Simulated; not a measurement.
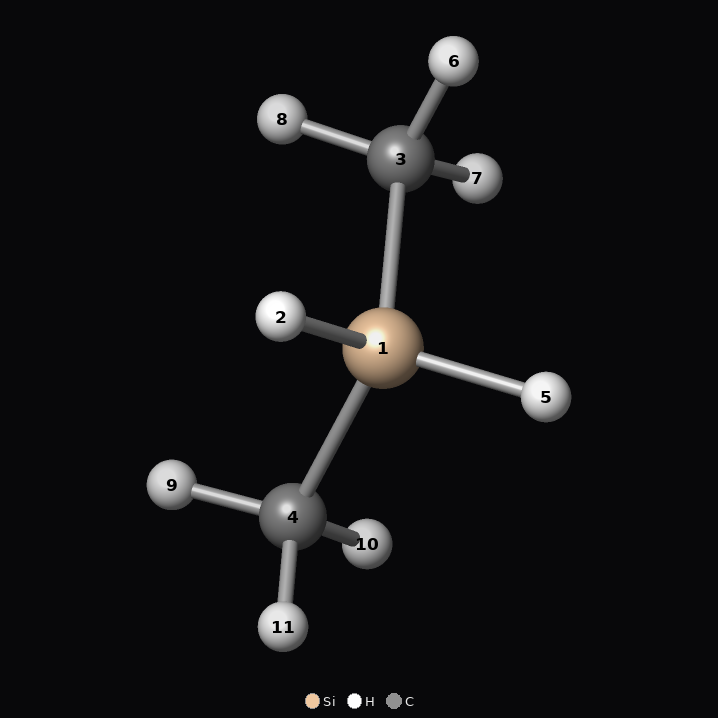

The atoms are numbered. Computed geometry: PBE0-D4/def2-TZVP optimisation.

List the bonds and their lengths.

```
  bond  length (Å)
Si1–H2       1.491
Si1–C3       1.872
Si1–C4       1.872
Si1–H5       1.491
 C3–H6       1.092
 C3–H7       1.093
 C3–H8       1.093
 C4–H9       1.093
C4–H10       1.093
C4–H11       1.092
```

The PBE0-D4/def2-TZVP relaxation behind this (11 atoms in its input) needed 3.3 s of wall time on 8 threads of Arm Neoverse V2. The host was shared with other jobs. The program was a development build.
